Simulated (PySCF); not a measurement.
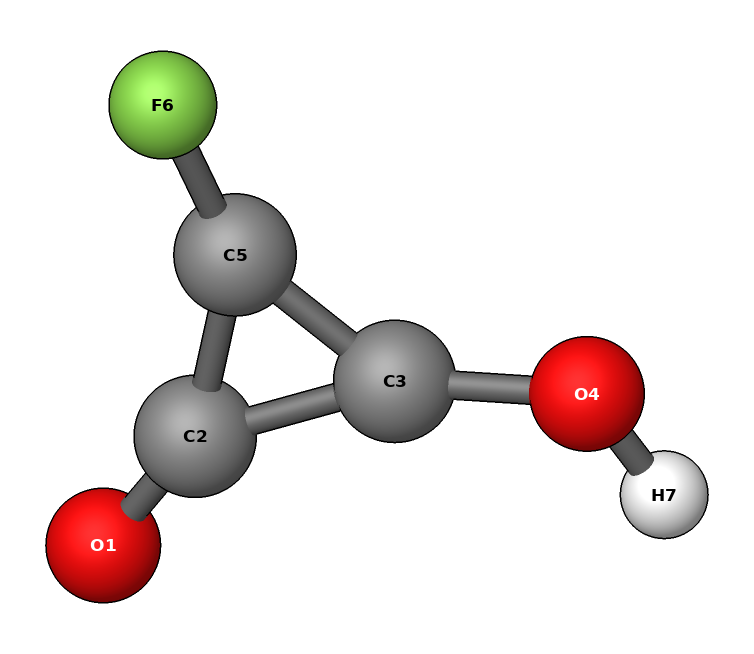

The questions are on isotropic NMR shieldings of the C atoms. Geometry: a frame of a GFN2-xTB molecular-dynamics simulation, not a minimum. Properties computed with GIAO PBE0/pcSseg-1 NMR shielding, non-relativistic, gas phase (PySCF 2.14.0).

List the isotropic NMR shieldings of the C atoms.

```tsv
atom	σ (ppm)
C2	52.8
C3	35.1
C5	48.9
```

Time and hardware: the PBE0/pcSseg-1 NMR shielding run behind this (7 atoms in its input) took 7.1 s on one thread of Intel Xeon Platinum 8259CL, with a peak memory of 0.48 GiB. The host was shared, so the time is rough.
